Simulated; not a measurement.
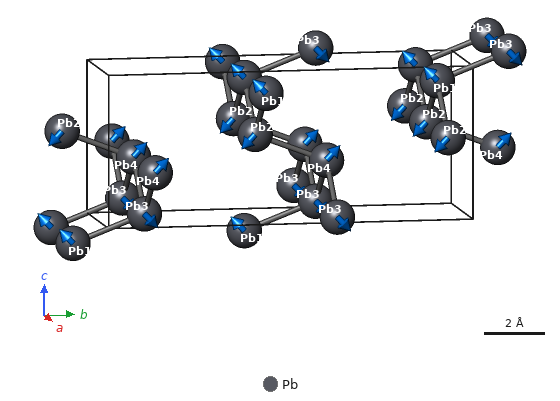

This is a relaxation of solid Pb (built on the black phosphorus_64 type) (coarse preliminary run). The starting structure is drawn; blue arrows show the displacements (the part carried along by the change of the cell is left out), at their true length.

The picture is a ball-and-stick view of the conventional cell (2 times the calculation's cell), seen slightly off an axis. Lengths and directions refer to the drawn axes.

Case: black phosphorus type (Cmce, No. 64).

Computed with an electronic-structure code, DFT r2SCAN, scalar-relativistic, plane waves, PAW. (plane-wave cutoff 500 eV; k-point mesh 4 × 4 × 4; occupations gaussian; smearing width 0.1 eV; no spin polarisation; cell and atoms relaxed; force threshold 0.04 eV/Å; at most 70 steps)

Question: What did the optimiser do to the structure, and how much energy did it gain?

Answer: The largest moves relative to the cell, 0.70 Å, are those of Pb1, Pb2, Pb3 and Pb4. Pb3 goes along [0 1 −2]. Cell: a 3.956 → 3.697 Å (−6.5 %), b 12.548 → 12.441 Å (−0.9 %), c 5.234 → 5.618 Å (+7.3 %). Volume −0.5 %. Among the contacts that change: Pb1–Pb3 4.399 → 3.376 Å, Pb1–Pb2 2.592 → 3.363 Å, Pb1–Pb3 (another image) 2.634 → 3.395 Å, Pb1–Pb2 (another image) 4.072 → 3.363 Å. New bonds form: Pb1–Pb2 (4.07 → 3.36 Å), Pb1–Pb3 (4.40 → 3.38 Å), Pb2–Pb4 (4.40 → 3.38 Å), Pb3–Pb4 (4.07 → 3.36 Å). Among the angles between lasting bonds that change: Pb2–Pb1–Pb2 99.5° → 66.7°, Pb2–Pb1–Pb3 103.4° → 90.0°. The space group (tolerance 0.01 Å) goes from Cmce (No. 64) to Fmmm (No. 69). After 7 accepted moves (8 points after the start) the energy has fallen by 5.132 eV per cell of the calculation. Largest force component: 3.6 eV/Å at the start, 0.014 eV/Å at the end. The pressure goes from 22.41 to 0.02 GPa. At 1 point the geometry stayed and the basis and grid were re-selected for the new cell (energy shift of 0.3 meV per cell of the calculation at most each time). The run took about 2.2 core-minutes on a shared host.
